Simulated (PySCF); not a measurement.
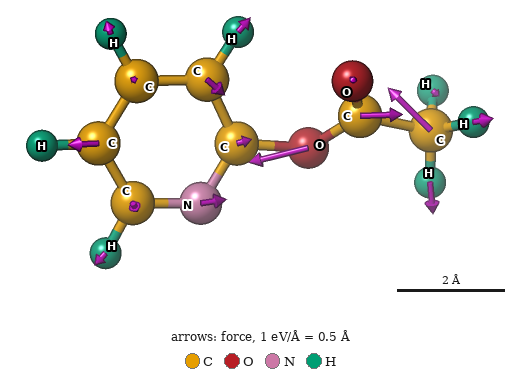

Starting geometry of C₇H₇NO₂ with the computed forces as purple arrows. The picture is a ball-and-stick view, seen at a tilt.

The start comes from GFN2-xTB. Its atoms were then displaced at random by about 0.01 Å.

All numbers below come from PySCF 2.14.0, density-fitted response routines, PBE0-D3(BJ)/def2-SVP geometry optimisation, gas phase. 

### Is this structure relaxed? If not, where do the atoms go?

It isn't relaxed: the largest force vector, on an O atom, is 2.34 eV/Å. The final displacements have little in common with the starting forces (cosine between the two patterns 0.04). The energy falls by 16.8 kJ/mol in 17 geometry steps. The largest move after the best rigid fit is that of an H atom, 0.51 Å. By element the largest moves are H 0.51 Å, C 0.11 Å, N 0.10 Å, O 0.06 Å. Near-neighbour distances that change, for instance: C–H 1.061 → 1.100 Å, C–O 1.320 → 1.357 Å, C–O 1.411 → 1.374 Å, C–C 1.531 → 1.498 Å. Bond angles that change, for instance: C–C–H 104.8° → 109.9°, H–C–H 113.4° → 110.2°, H–C–H 109.3° → 107.1°. Among other motions, torsion angles change about C–C by about 25°.

Cost: the PBE0-D3(BJ)/def2-SVP geometry optimisation behind this (17 atoms in its input) took 4.2 min of wall time on one thread of Intel Xeon Platinum 8375C, with a peak memory of 0.72 GiB. The host was shared, so the time is rough.
